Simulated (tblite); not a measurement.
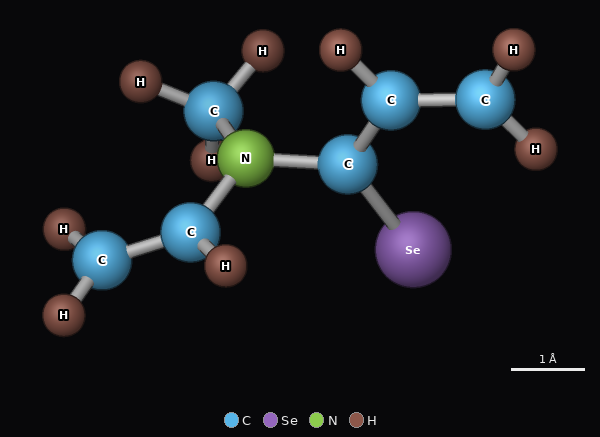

The structure as given in the input (ball-and-stick view, seen at a tilt).

# C6H9NSe: saddle-point search

C6H9NSe, computed with GFN2-xTB saddle search (eigenvector following) and harmonic vibrations, gas phase (tblite 0.8.0).

Input
```
{"job": {"xc": "GFN2-xTB", "basis": "xTB", "kind": "saddle"}, "charge": 0, "multiplicity": 1}
C      3.017070    -0.013815    -0.140039
C      1.703556    -0.042014     0.095189
C      0.682146     0.125456    -0.906560
Se     0.987329     0.485870    -2.624270
N     -0.657878    -0.002788    -0.485274
C     -1.404640     1.230806    -0.390632
C     -1.307182    -1.178501    -0.816267
C     -2.617792    -1.355106    -0.932260
H      3.738351    -0.137055     0.648615
H      3.397472     0.135247    -1.137565
H      1.333302    -0.194325     1.102652
H     -2.210015     1.098450     0.331144
H     -0.737160     2.012715    -0.029106
H     -1.833350     1.542807    -1.351098
H     -0.623582    -2.009860    -0.935683
H     -3.013121    -2.334936    -1.124181
H     -3.332303    -0.560316    -0.822827
```

The first line tells a small driver script what to run in tblite; the rest is the geometry in Å.

Hardware: 1 CPU thread, shared host.

Launch command:
```bash
OMP_NUM_THREADS=1 python <driver script> task.json out
```

Log
```
step      E/eV     max force
  0    -638.15198   0.4666
  1    -638.17087   0.0651
  2    -638.17107   0.0203
  3    -638.17112   0.0017
lowest wavenumbers (cm-1): -161.1 68.9 74.8 153.9 166.6 185.4
```

Trajectory as extended XYZ (Å, eV, eV/Å), 4 frames, from step=0 to step=3
```
17
Properties=species:S:1:pos:R:3:forces:R:3 step=0 energy=-638.15198
C     3.0171   -0.0138   -0.1400    0.0050   0.0130  -0.0330
C     1.7036   -0.0420    0.0952   -0.1810   0.0370   0.0560
C     0.6821    0.1255   -0.9066   -0.1540  -0.0300  -0.0130
Se    0.9873    0.4859   -2.6243    0.2940   0.0900  -0.3510
N    -0.6579   -0.0028   -0.4853    0.0800  -0.0410   0.3310
C    -1.4046    1.2308   -0.3906   -0.0270  -0.0020   0.0550
C    -1.3072   -1.1785   -0.8163   -0.0410  -0.0060   0.0430
C    -2.6178   -1.3551   -0.9323    0.0050   0.0020   0.0340
H     3.7384   -0.1371    0.6486   -0.0100  -0.0080  -0.0060
H     3.3975    0.1352   -1.1376    0.0110  -0.0030  -0.0060
H     1.3333   -0.1943    1.1027   -0.0290  -0.0260  -0.0380
H    -2.2100    1.0985    0.3311   -0.0150  -0.0020  -0.0030
H    -0.7372    2.0127   -0.0291    0.0000   0.0160  -0.0160
H    -1.8334    1.5428   -1.3511    0.0500  -0.0400  -0.0070
H    -0.6236   -2.0099   -0.9357    0.0010  -0.0010  -0.0240
H    -3.0131   -2.3349   -1.1242    0.0020   0.0000  -0.0120
H    -3.3323   -0.5603   -0.8228    0.0090  -0.0010  -0.0090
17
Properties=species:S:1:pos:R:3:forces:R:3 step=1 energy=-638.17087
C     3.0040    0.0150   -0.1239   -0.0410   0.0010  -0.0180
C     1.6842   -0.0577    0.0758    0.0480  -0.0030   0.0170
C     0.6822    0.1158   -0.9425    0.0110   0.0000   0.0050
Se    1.0447    0.4729   -2.6611    0.0050   0.0030  -0.0020
N    -0.6461   -0.0118   -0.4884   -0.0170  -0.0090   0.0030
C    -1.3871    1.2270   -0.3963   -0.0020   0.0000  -0.0020
C    -1.3130   -1.1790   -0.8229   -0.0310  -0.0180  -0.0010
C    -2.6279   -1.3518   -0.8910    0.0360   0.0130   0.0040
H     3.7068   -0.1272    0.6785   -0.0080   0.0030  -0.0120
H     3.4092    0.2188   -1.1038   -0.0290  -0.0120   0.0570
H     1.2877   -0.2661    1.0640    0.0300   0.0120  -0.0540
H    -2.1981    1.1010    0.3195    0.0010   0.0010  -0.0020
H    -0.7173    2.0079   -0.0366    0.0000   0.0000   0.0000
H    -1.8024    1.5327   -1.3641    0.0010  -0.0010   0.0020
H    -0.6363   -2.0091   -0.9910   -0.0270   0.0250   0.0050
H    -3.0305   -2.3267   -1.0933    0.0000   0.0040   0.0000
H    -3.3380   -0.5589   -0.7412    0.0220  -0.0190  -0.0030
17
Properties=species:S:1:pos:R:3:forces:R:3 step=2 energy=-638.17107
C     3.0031    0.0066   -0.1269    0.0120  -0.0010   0.0080
C     1.6848   -0.0495    0.0765   -0.0120   0.0010  -0.0040
C     0.6812    0.1205   -0.9408    0.0000   0.0010  -0.0010
Se    1.0426    0.4804   -2.6590    0.0000   0.0000  -0.0020
N    -0.6468   -0.0101   -0.4855   -0.0010  -0.0010   0.0000
C    -1.3900    1.2273   -0.3938   -0.0020   0.0010   0.0000
C    -1.3109   -1.1784   -0.8216    0.0020  -0.0010   0.0000
C    -2.6243   -1.3541   -0.8940   -0.0020   0.0000   0.0010
H     3.7072   -0.1316    0.6744    0.0000  -0.0010   0.0020
H     3.4057    0.1922   -1.1090    0.0100   0.0050  -0.0170
H     1.2911   -0.2425    1.0665   -0.0080  -0.0040   0.0130
H    -2.2054    1.0977    0.3162    0.0010   0.0010  -0.0010
H    -0.7234    2.0077   -0.0268   -0.0010   0.0000  -0.0010
H    -1.7993    1.5361   -1.3632    0.0010  -0.0010   0.0030
H    -0.6331   -2.0068   -0.9873   -0.0020   0.0020   0.0000
H    -3.0246   -2.3298   -1.0971    0.0000   0.0000   0.0000
H    -3.3357   -0.5630   -0.7469    0.0010  -0.0010   0.0000
17
Properties=species:S:1:pos:R:3:forces:R:3 step=3 energy=-638.17112
C     3.0034    0.0123   -0.1251   -0.0010   0.0000   0.0010
C     1.6848   -0.0541    0.0758    0.0010   0.0000  -0.0010
C     0.6817    0.1170   -0.9419    0.0000   0.0000   0.0000
Se    1.0442    0.4751   -2.6604    0.0000   0.0000   0.0000
N    -0.6466   -0.0119   -0.4871    0.0000   0.0000   0.0000
C    -1.3878    1.2268   -0.3949    0.0000   0.0000   0.0000
C    -1.3129   -1.1791   -0.8223    0.0010   0.0000   0.0000
C    -2.6267   -1.3528   -0.8926   -0.0010   0.0000   0.0000
H     3.7067   -0.1273    0.6767    0.0000   0.0000   0.0000
H     3.4070    0.2084   -1.1052    0.0010   0.0010  -0.0010
H     1.2903   -0.2559    1.0641   -0.0010  -0.0010   0.0010
H    -2.2010    1.0997    0.3181    0.0000   0.0000   0.0000
H    -0.7189    2.0069   -0.0317    0.0000   0.0000   0.0000
H    -1.7999    1.5344   -1.3633    0.0000   0.0000   0.0000
H    -0.6367   -2.0085   -0.9891    0.0000   0.0000   0.0000
H    -3.0289   -2.3277   -1.0953    0.0000   0.0000   0.0000
H    -3.3366   -0.5605   -0.7440    0.0000   0.0000   0.0000
```

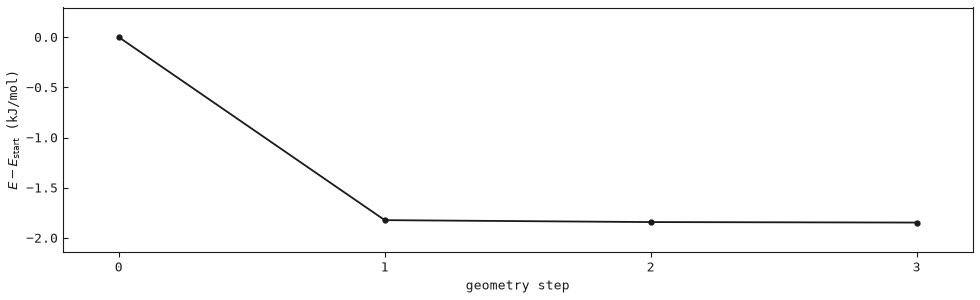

Progress of the saddle-point search, step by step (steps are counted from 0).

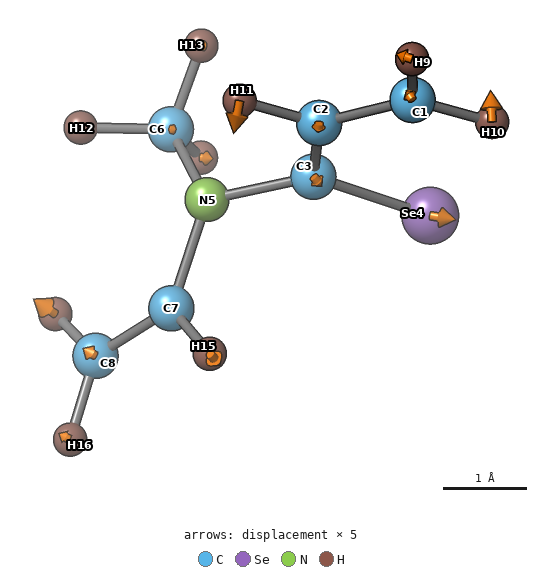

The starting structure with the displacements as orange arrows, magnified 5 times (ball-and-stick view, seen at a tilt). The two geometries are laid on each other by the best rigid fit. The energy falls by 1.85 kJ/mol in 3 geometry steps. Largest force component: 0.35 eV/Å at the start, 0.001 eV/Å at the end. The largest move after the best rigid fit is that of H11, 0.085 Å. By element the largest moves are H 0.085 Å, Se 0.068 Å, C 0.041 Å, N 0.015 Å. Among the contacts that change: C3–Se4 1.781 → 1.792 Å. Among the angles that change: Se4–C3–N5 118.0° → 121.2°, C2–C3–N5 117.1° → 114.7°. (Atoms are counted from 1 in the order of the input.)

Key numbers

| quantity | value |
| --- | --- |
| outcome | converged |
| total energy | −638.1711 eV |
| point group | C1 |
| wall time | 3.3 s |
| peak memory | 0.2 GiB |

Hardware used: one thread of Arm Neoverse V1. The machine was shared with other jobs.
